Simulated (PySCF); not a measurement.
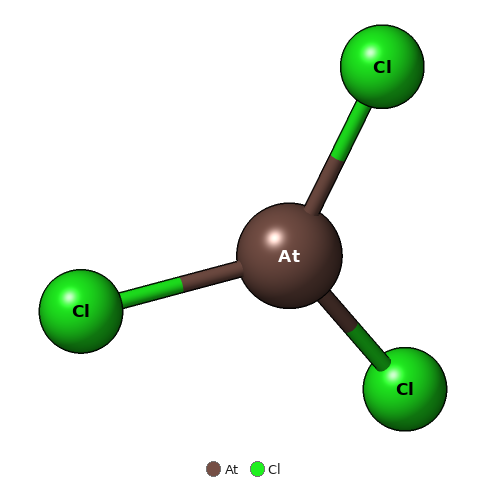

A ball-and-stick model of a molecule.

The computed structure is the end point of a PBE/def2-SVP with core potentials optimisation.

Describe the molecule.

Formula AtCl₃. This geometry has D3h symmetry. All atoms lie on one plane. Coordination: 1 At trigonal planar.

The parts below concern this one geometry. Atoms keep their numbers from picture to picture.

Geometry

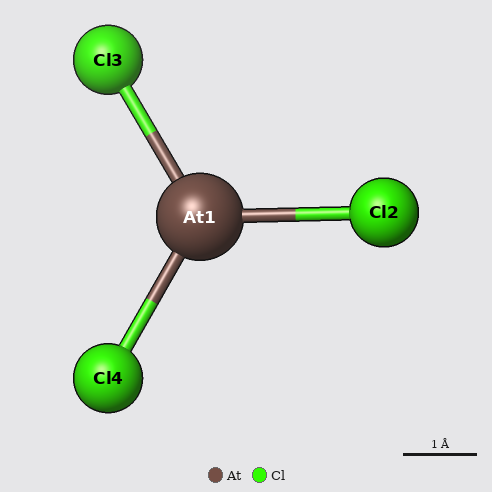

The atoms are numbered.

Give these bond angles: Cl2–At1–Cl3.

| angle | degrees |
| --- | --- |
| Cl2–At1–Cl3 | 120.0 |

Electronic properties

Level of theory: RKS-based PBE, At def2-SVP with ECP60, Cl def2-SVP; scalar-relativistic core potentials; density fitting (PySCF 2.14.0).

Computed properties:

- HOMO energy (Kohn–Sham orbital): −6.72 eV
- LUMO energy (Kohn–Sham orbital): −4.78 eV
- HOMO–LUMO gap: 1.94 eV
- mean static polarisability: 78.6 bohr³
- harmonic zero-point energy: 6.5 kJ/mol

Thermal motion

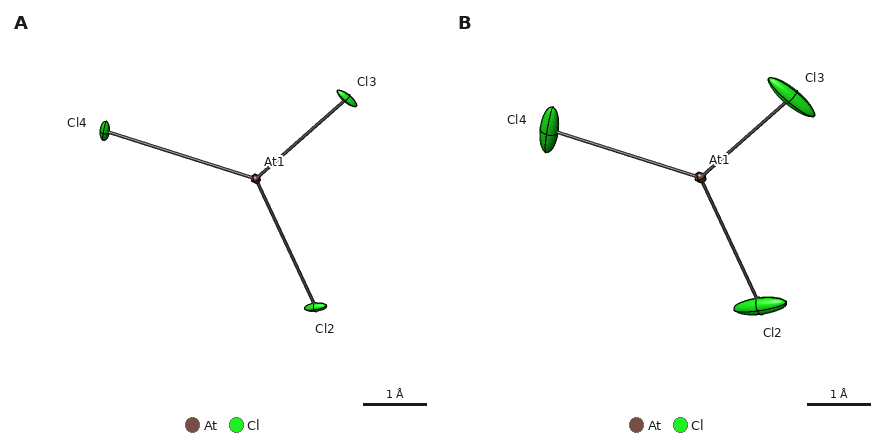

Displacement ellipsoids at the 50 % level, from the internal vibrations of the free molecule (harmonic, no overall translation or rotation; no half-axis is drawn under 0.075 Å). Vibrations computed with RKS-based PBE, At def2-SVP with ECP60, Cl def2-SVP; scalar-relativistic core potentials; density fitting (PySCF 2.14.0). One panel is for 100 K, the other for 600 K.

Which panel is for 600 K?

B.

How much does the mean-square displacement of Cl2 grow, and why?

U_eq goes from 0.0067 to 0.0370 Å², a factor of 5.5. Modes below kT (417 cm⁻¹ at 600 K) grow about in proportion to T, and the lowest lies at 49 cm⁻¹; the mean-square amplitude of a mode is its zero-point value times coth(ħω/2kT), which comes close to 1 only above about 3kT.

Charges

The questions are on Mulliken charges. Level of theory: RKS-based PBE, At def2-SVP with ECP60, Cl def2-SVP; scalar-relativistic core potentials; density fitting (PySCF 2.14.0).

List the Mulliken charges.

```json
{"atom": "At1", "value (e)": "0.74"}
{"atom": "Cl2", "value (e)": "−0.25"}
{"atom": "Cl3", "value (e)": "−0.25"}
{"atom": "Cl4", "value (e)": "−0.25"}
```

Mulliken values depend strongly on the basis set and can even reverse the polarity of a bond.

Timing: the PySCF run behind this (4 atoms in its input) needed 25 s of wall time on 2 threads of Arm Neoverse N1. The host was shared with other jobs, which can slow a run.
